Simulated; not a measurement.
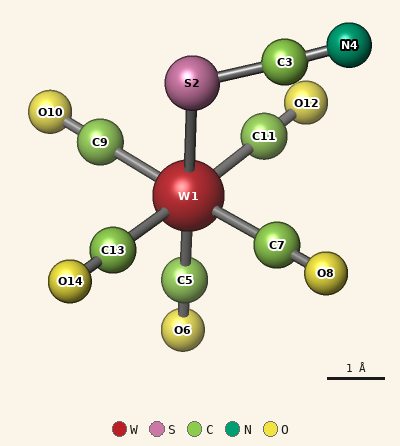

Fig. 1: The input geometry of the first run (ball-and-stick view, seen at a tilt; atoms are numbered from 1 in the order of the input). Sticks mark near contacts. Bond lengths as drawn: C–N 1.19 Å, C–O 1.16 to 1.18 Å, C–S 1.68 Å, C–W 1.99 to 2.07 Å and S–W 2.66 Å.

# What a change does: geometry relaxation on C6NO5SW

System: C6NO5SW, multiplicity 2.
Method of the first run: UKS PBE-D4/def2-SVP.

The geometry: PBE-D4/def2-SVP start. Text and figures count atoms from 1; the logs count them from 0 in places.

**Input file, the first run**
```yaml
crystal:
  periodic: [false, false, false]
  atoms:
    - {symbol: W, position_ang: [-0.215636, -0.229394, -0.313501]}
    - {symbol: S, position_ang: [-0.205133, -0.182946, 2.342136]}
    - {symbol: C, position_ang: [0.927565, 1.006096, 2.715753]}
    - {symbol: N, position_ang: [1.716058, 1.834817, 3.028432]}
    - {symbol: C, position_ang: [-0.234047, -0.277987, -2.301877]}
    - {symbol: O, position_ang: [-0.238958, -0.300578, -3.479035]}
    - {symbol: C, position_ang: [1.850822, -0.230016, -0.263332]}
    - {symbol: O, position_ang: [3.014026, -0.246092, -0.234478]}
    - {symbol: C, position_ang: [-2.269377, -0.237249, -0.254184]}
    - {symbol: O, position_ang: [-3.436737, -0.244816, -0.224675]}
    - {symbol: C, position_ang: [-0.225329, 1.837977, -0.301195]}
    - {symbol: O, position_ang: [-0.246273, 3.001331, -0.297410]}
    - {symbol: C, position_ang: [-0.216704, -2.282002, -0.228943]}
    - {symbol: O, position_ang: [-0.220269, -3.449130, -0.187680]}
basis:
  gaussian: {orbitals: def2-SVP}
magnetization: {spin_polarized: true, initial_magnetization: 1}
hamiltonian: {xc: pbe, dispersion: d4}
scf: {lower_state_search: "off"}
output: {orbitals: {seedname: orbitals}}
relax: {f_tol: 0.03, max_steps: 70}
```

Launched with:
```bash
dft run in.yaml --threads 4 --pin off --events-out ev --progress --plain --max-ram 6963MiB
```

Hardware: 4 threads of Arm Neoverse V1, 23 GiB of memory available, shared host.

**Output, shortened to warnings, some set-up lines, iterations and results (the first run)**
```
[...]
mean field evaluation 1: about -30555.3639 eV, gradient 5.9e1 eV
mean field evaluation 2: about -30409.4527 eV, gradient 1.7e2 eV
mean field evaluation 4: about -30563.3944 eV, gradient 4.0e1 eV
mean field evaluation 8: about -30571.0927 eV, gradient 2.2e0 eV
mean field evaluation 16: about -30571.0161 eV, gradient 8.5e-2 eV
relax step   1: F+E_penalty+E_count = -30571.67241663 eV  Δ(F+E_penalty+E_count) = +0.000e0 eV  max|allowed force component| = 2.027e0 eV/Å  Δτ_max = 0.0000 Å  (27 SCF iters, …
mean field evaluation 32: about -30571.0857 eV, gradient 2.4e0 eV
relax step   2: F+E_penalty+E_count = -30571.74869623 eV  Δ(F+E_penalty+E_count) = -7.628e-2 eV  max|allowed force component| = 1.199e0 eV/Å  Δτ_max = 0.1931 Å  (31 SCF …
relax step   3: F+E_penalty+E_count = -30571.82865701 eV  Δ(F+E_penalty+E_count) = -7.996e-2 eV  max|allowed force component| = 2.550e-1 eV/Å  Δτ_max = 0.1160 Å  (32 SCF …
relax step   4: F+E_penalty+E_count = -30571.82939562 eV  Δ(F+E_penalty+E_count) = -7.386e-4 eV  max|allowed force component| = 1.632e-1 eV/Å  Δτ_max = 0.1015 Å  (27 SCF …
relax step   5: F+E_penalty+E_count = -30571.83300191 eV  Δ(F+E_penalty+E_count) = -3.606e-3 eV  max|allowed force component| = 4.483e-2 eV/Å  Δτ_max = 0.0538 Å  (25 SCF …
mean field evaluation 64: about -30571.1712 eV, gradient 4.3e-5 eV
relax step   6: F+E_penalty+E_count = -30571.83317376 eV  Δ(F+E_penalty+E_count) = -1.718e-4 eV  max|allowed force component| = 3.327e-2 eV/Å  Δτ_max = 0.0059 Å  (24 SCF …
relax step   7: F+E_penalty+E_count = -30571.83335440 eV  Δ(F+E_penalty+E_count) = -1.806e-4 eV  max|allowed force component| = 2.237e-2 eV/Å  Δτ_max = 0.0146 Å  (24 SCF …
Total energy: -30571.83341636 eV, -1123.4941557183 hartree
Atom 0 at    -0.213114    -0.221027    -0.249833 Å, force     0.000764    -0.000150     0.001249 eV/Å
Atom 1 at    -0.225139    -0.190395     2.250365 Å, force     0.002549     0.004280    -0.005621 eV/Å
Atom 2 at     0.913753     0.977515     2.679966 Å, force    -0.021968    -0.022373     0.014757 eV/Å
Atom 3 at     1.703927     1.789022     3.018312 Å, force     0.017757     0.017206    -0.007229 eV/Å
Atom 4 at    -0.240722    -0.287458    -2.289647 Å, force    -0.001997    -0.001944     0.008729 eV/Å
Atom 5 at    -0.253818    -0.323030    -3.449517 Å, force     0.000810     0.000728    -0.012412 eV/Å
Atom 6 at     1.870788    -0.147692    -0.253012 Å, force     0.007785     0.000781    -0.000086 eV/Å
Atom 7 at     3.023973    -0.095785    -0.251614 Å, force    -0.006354    -0.000541    -0.000298 eV/Å
Atom 8 at    -2.290196    -0.289655    -0.234165 Å, force     0.000024    -0.001295     0.001337 eV/Å
Atom 9 at    -3.445481    -0.339636    -0.241123 Å, force     0.000704     0.001164    -0.000738 eV/Å
Atom 10 at    -0.153614     1.862718    -0.289741 Å, force     0.000257     0.007392    -0.000828 eV/Å
Atom 11 at    -0.109597     3.016081    -0.308929 Å, force    -0.000530    -0.005433     0.000526 eV/Å
Atom 12 at    -0.269040    -2.297541    -0.197144 Å, force    -0.000809     0.000246     0.001230 eV/Å
Atom 13 at    -0.311712    -3.453106    -0.183906 Å, force     0.001008    -0.000062    -0.000616 eV/Å
Dipole moment:    -0.334410    -0.348738    -0.469683 e Å
Checks for a lower state left out: stability, starts, cluster_reference, orbital_swaps, neighbouring_geometries, increment
```

The input of the second run differs as follows (lines with − go, lines with + come):
```diff
-magnetization: {spin_polarized: true, initial_magnetization: 1}
+total_charge: -1
+magnetization: {spin_polarized: true, initial_magnetization: 2}
```

Predict how the results change.

The two differ by one electron: with each relaxed, adding it changes the energy by −1.36 eV. The largest force goes from 0.035 to 0.004 eV/Å. The HOMO goes from −6.17 to 0.67 eV. The LUMO goes from −5.68 to −1.48 eV. Where the LUMO lies below the HOMO, the two belong to different spins, or the levels aren't filled from the bottom.

**Output, shortened to warnings, some set-up lines, iterations and results (the second run)**
```
[...]
mean field evaluation 1: about -30559.4699 eV, gradient 5.5e1 eV
mean field evaluation 2: about -30406.5887 eV, gradient 1.7e2 eV
mean field evaluation 4: about -30563.7768 eV, gradient 4.1e1 eV
mean field evaluation 8: about -30572.4977 eV, gradient 2.6e0 eV
mean field evaluation 16: about -30572.4319 eV, gradient 1.2e-1 eV
[... 5 lines ...]
mean field evaluation 64: about -30572.5212 eV, gradient 3.7e-4 eV
relax step   5: F+E_penalty+E_count = -30573.19334220 eV  Δ(F+E_penalty+E_count) = -2.761e-3 eV  max|allowed force component| = 1.041e-1 eV/Å  Δτ_max = 0.0446 Å  (28 SCF …
relax step   6: F+E_penalty+E_count = -30573.19383917 eV  Δ(F+E_penalty+E_count) = -4.970e-4 eV  max|allowed force component| = 1.185e-1 eV/Å  Δτ_max = 0.0174 Å  (28 SCF …
relax step   7: F+E_penalty+E_count = -30573.19444038 eV  Δ(F+E_penalty+E_count) = -6.012e-4 eV  max|allowed force component| = 5.107e-2 eV/Å  Δτ_max = 0.0135 Å  (27 SCF …
relax step   8: F+E_penalty+E_count = -30573.19450980 eV  Δ(F+E_penalty+E_count) = -6.943e-5 eV  max|allowed force component| = 2.850e-3 eV/Å  Δτ_max = 0.0054 Å  (29 SCF …
Total energy: -30573.19457935 eV, -1123.5441775354 hartree
Atom 0 at    -0.206595    -0.216537    -0.349352 Å, force     0.000930     0.001009     0.000260 eV/Å
Atom 1 at    -0.217301    -0.178005     2.308752 Å, force    -0.001304    -0.000847     0.001183 eV/Å
Atom 2 at     0.890877     0.958985     2.856834 Å, force     0.002850     0.002256     0.001082 eV/Å
Atom 3 at     1.676293     1.764716     3.233887 Å, force    -0.001677    -0.001835    -0.000568 eV/Å
Atom 4 at    -0.245538    -0.294172    -2.341602 Å, force    -0.000656    -0.001100    -0.000745 eV/Å
Atom 5 at    -0.268953    -0.340333    -3.512909 Å, force     0.000288     0.000345    -0.000542 eV/Å
Atom 6 at     1.869023    -0.116760    -0.325366 Å, force     0.001118     0.000765    -0.000126 eV/Å
Atom 7 at     3.038716    -0.050533    -0.363500 Å, force    -0.000967    -0.000116    -0.000191 eV/Å
Atom 8 at    -2.274079    -0.307574    -0.221929 Å, force    -0.001348    -0.000654     0.000185 eV/Å
Atom 9 at    -3.446696    -0.372972    -0.187804 Å, force     0.001159     0.000296    -0.000365 eV/Å
Atom 10 at    -0.120789     1.859584    -0.362388 Å, force     0.000085     0.000807    -0.000132 eV/Å
Atom 11 at    -0.061666     3.028777    -0.420884 Å, force     0.000022    -0.000594    -0.000204 eV/Å
Atom 12 at    -0.287165    -2.281511    -0.184572 Å, force    -0.000982    -0.001250     0.000569 eV/Å
Atom 13 at    -0.346119    -3.453654    -0.129156 Å, force     0.000480     0.000917    -0.000406 eV/Å
Dipole moment:    -0.369259    -0.387737    -0.659900 e Å
Checks for a lower state left out: stability, starts, cluster_reference, orbital_swaps, neighbouring_geometries, increment
```

**The two runs side by side**

```tsv
quantity	the first run	the second run
outcome	converged	converged
total energy (hartree)	−1123.494156	−1123.544178
HOMO (eV)	−6.17	0.67
LUMO (eV)	−5.68	−1.48
dipole moment (D)	3.24	–
⟨S²⟩	0.752	2.003
largest force (eV/Å)	0.035	0.004
basis functions	218	218
wall time (shared host)	46 s	55 s
```

For the second run: The highest filled orbital lies above zero: either the extra electron isn't bound at this level, or the self-interaction error of the functional lifts the level.
